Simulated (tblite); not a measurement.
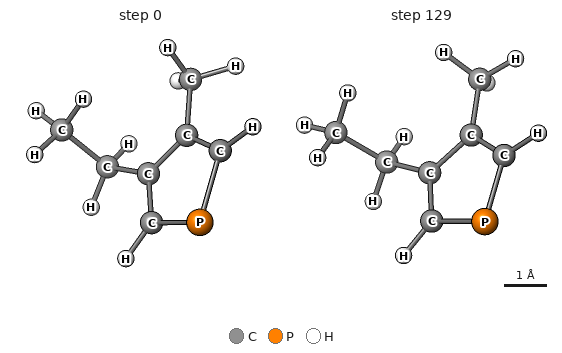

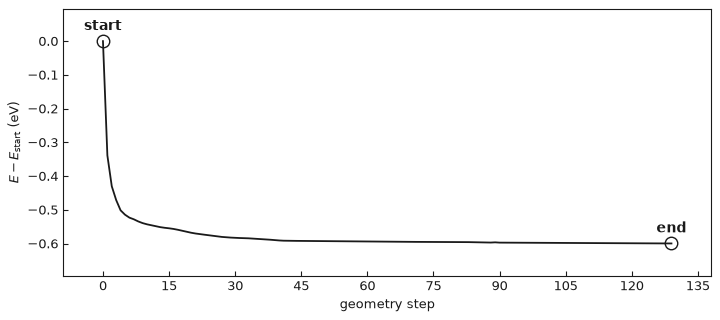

First and last geometry of a relaxation of C7H10P (charge −1), with the history of the run. Style: ball-and-stick. Shown at a tilt.

Theory: GFN2-xTB geometry optimisation, gas phase in tblite. 

Question: Read the history and describe the run.

Answer: It converged. The largest move after the best rigid fit is that of an H atom, 0.67 Å. Largest moves by element: H 0.67 Å, C 0.20 Å, P 0.10 Å. Some distances before and after: C–P 1.865 → 1.744 Å, C–P 1.664 → 1.742 Å, C–H 1.135 → 1.091 Å, C–C 1.369 → 1.408 Å. Bond angles that change, for instance: C–C–C 104.3° → 111.7°, H–C–H 114.5° → 107.7°, P–C–C 107.1° → 113.4°. Among other motions, torsion angles change about C–C by about 30°. Over 129 geometry steps the energy falls by 0.600 eV. Cost: 0.85 s on 1 thread of Arm Neoverse V1, with other jobs on the host.
